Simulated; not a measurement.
# [SiH3O4]− (SMILES [O-][Si](O)(O)O) at RPA@PBE/6-31G(d) (spherical functions)

Aim: the energy change on altering one bond length of [SiH3O4]− at RPA@PBE/6-31G* (spherical functions), from 2 runs. 

The results are computed with an electronic-structure code.

13 further runs of the same task are left out: 10 that didn't finish, 3 set aside as unsound or not needed. Runs told in other sessions of the task aren't counted.

## Step 1: The structure to begin with

The species is [SiH3O4]− (8 atoms), meant as a singlet with charge -1. SMILES: `[O-][Si](O)(O)O`. Geometry: relaxed at PBE0-D4/def2-TZVPD. This is one conformer, not always the lowest.

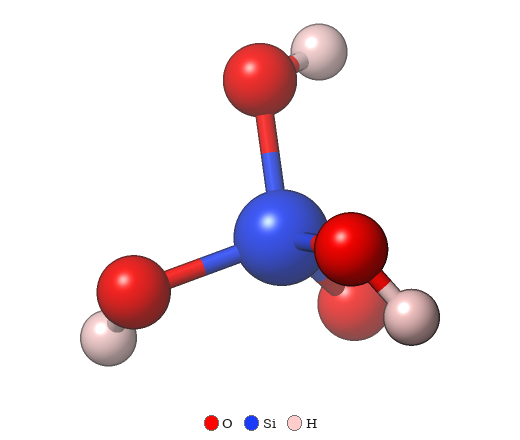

The structure, seen from a chosen angle (oxygen red, silicon blue, hydrogen pink).

## Step 2: A single-point energy at RPA@PBE/6-31G(d) (spherical functions)

File run.yaml:

```yaml
crystal:
  periodic: [false, false, false]
  atoms:
    - {symbol: O, position_ang: [-1.413500, 0.197800, 0.825000]}
    - {symbol: Si, position_ang: [-0.078000, 0.010900, 0.045600]}
    - {symbol: O, position_ang: [1.319300, 0.127500, 0.978800]}
    - {symbol: O, position_ang: [0.191900, 1.122100, -1.191000]}
    - {symbol: O, position_ang: [0.099000, -1.475100, -0.727300]}
    - {symbol: H, position_ang: [1.074100, 0.563800, 1.796600]}
    - {symbol: H, position_ang: [-0.653700, 1.525800, -1.393900]}
    - {symbol: H, position_ang: [-0.539100, -2.072800, -0.333900]}
basis:
  gaussian:
    orbitals: 6-31G_st_-spherical.json
accuracy: high
correlation:
  method: rpa
  frozen_orbitals: {H: 0, O: 1, Si: 5}
total_charge: -1
hamiltonian:
  xc: pbe
```

The basis set 6-31G* is read from a file made from the Basis Set Exchange's data (not shown).

Launch:

```
$ dft run run.yaml --threads 1 --pin off --max-ram 2610MiB --events-out events.jsonl --progress --plain --runs-dir runs
```

What it wrote:

```text
Warning: RAYON_NUM_THREADS=1 ignored (pool sized by the plan → 1); use --threads N
Functional definition: PBE
  name "PBE"
  parameter kappa = 0.804
  parameter beta = 0.06672455060314922
  exchange = pbe_x(kappa = kappa, mu = beta*pi^2/3)
  correlation = pbe_c(beta = beta)
1756 factors; integrals over basis functions are off by at most 3.6e-9 eV
mean field evaluation 1: about -16097.5097 eV, gradient 7.0e1 eV
mean field evaluation 2: about -16097.5009 eV, gradient 7.0e1 eV
mean field evaluation 4: about -16103.2054 eV, gradient 3.9e1 eV
mean field evaluation 8: about -16106.0752 eV, gradient 1.9e-1 eV
mean field evaluation 16: about -16106.0753 eV, gradient 1.1e-6 eV
mean field evaluation 32: about -16040.1437 eV, gradient 1.0e2 eV
mean field -16106.07530166 eV, -591.8873502461 hartree, gradient 2.0e-8 eV, S^2 0.000000; 0 other end points of the search recorded, 0 dependent functions left out
9 core orbitals not correlated: weight in the atoms' cores, before any rotation towards them, 1.000 or more for the frozen orbitals, at most 0.000 for the correlated occupied ones
reference -16061.36113103 eV, -590.2441347838 hartree; 16, 16 occupied and 55, 55 virtual orbitals, 1756 factors
Total energy: -16093.32150857 eV, -591.4186569948 hartree
```

Wall time 9 s (1 thread of Arm Neoverse V2, shared host); peak memory 0.26 GiB.

## Step 3: The distorted shape

File molecule.yaml:

```yaml
crystal:
  periodic: [false, false, false]
  atoms:
    - {symbol: O, position_ang: [-1.623130, 0.180307, 0.684997]}
    - {symbol: Si, position_ang: [-0.287630, -0.006593, -0.094403]}
    - {symbol: O, position_ang: [1.319300, 0.127500, 0.978800]}
    - {symbol: O, position_ang: [-0.017730, 1.104607, -1.331003]}
    - {symbol: O, position_ang: [-0.110630, -1.492593, -0.867303]}
    - {symbol: H, position_ang: [1.074100, 0.563800, 1.796600]}
    - {symbol: H, position_ang: [-0.863330, 1.508307, -1.533903]}
    - {symbol: H, position_ang: [-0.748730, -2.090293, -0.473903]}
basis:
  gaussian:
    orbitals: 6-31G_st_-spherical.json
correlation:
  method: rpa
  frozen_orbitals: {H: 0, O: 1, Si: 5}
accuracy: high
hamiltonian:
  xc: pbe
total_charge: -1
```

The basis set 6-31G* is read from a file made from the Basis Set Exchange's data (not shown).

Launch:

```
$ dft run molecule.yaml --threads 1 --pin off --max-ram 2610MiB --events-out events.jsonl --progress --plain --runs-dir runs
```

What it wrote:

```text
Warning: RAYON_NUM_THREADS=1 ignored (pool sized by the plan → 1); use --threads N
[... 6 set-up lines as earlier in the session ...]
1747 factors; integrals over basis functions are off by at most 3.4e-9 eV
mean field evaluation 1: about -16097.0783 eV, gradient 7.0e1 eV
mean field evaluation 2: about -16097.0706 eV, gradient 7.0e1 eV
mean field evaluation 4: about -16102.9413 eV, gradient 3.8e1 eV
mean field evaluation 8: about -16105.7080 eV, gradient 2.0e-1 eV
mean field evaluation 16: about -16105.7062 eV, gradient 2.4e-5 eV
mean field evaluation 32: about -16102.7319 eV, gradient 3.8e1 eV
mean field -16105.70617248 eV, -591.8737849987 hartree, gradient 5.3e-8 eV, S^2 0.000000; 2 other end points of the search recorded, 0 dependent functions left out
9 core orbitals not correlated: weight in the atoms' cores, before any rotation towards them, 1.000 or more for the frozen orbitals, at most 0.000 for the correlated occupied ones
reference -16060.66215003 eV, -590.2184477059 hartree; 16, 16 occupied and 55, 55 virtual orbitals, 1747 factors
Total energy: -16092.93386767 eV, -591.4044114545 hartree
```

Wall time 10 s (1 thread of Arm Neoverse V2, shared host); peak memory 0.26 GiB.

## Step 4: Outcome

Level: RPA@PBE/6-31G* (spherical functions), 9 core orbitals frozen.

| quantity | value |
| --- | --- |
| first shape: total energy | -591.41866 Eh |
| first shape: RPA correlation energy (valence) | -1174.5 mEh |
| distorted shape: total energy | -591.40441 Eh |
| distorted shape: RPA correlation energy (valence) | -1186.0 mEh |
| energy change with the Si2–O3 bond stretched from 1.684 to 1.937 Å | 0.388 eV |

What this shows: With the Si2–O3 bond stretched from 1.684 to 1.937 Å the energy rises by 0.39 eV (37.4 kJ/mol). The first shape isn't relaxed at this level, so the change isn't measured from a minimum.
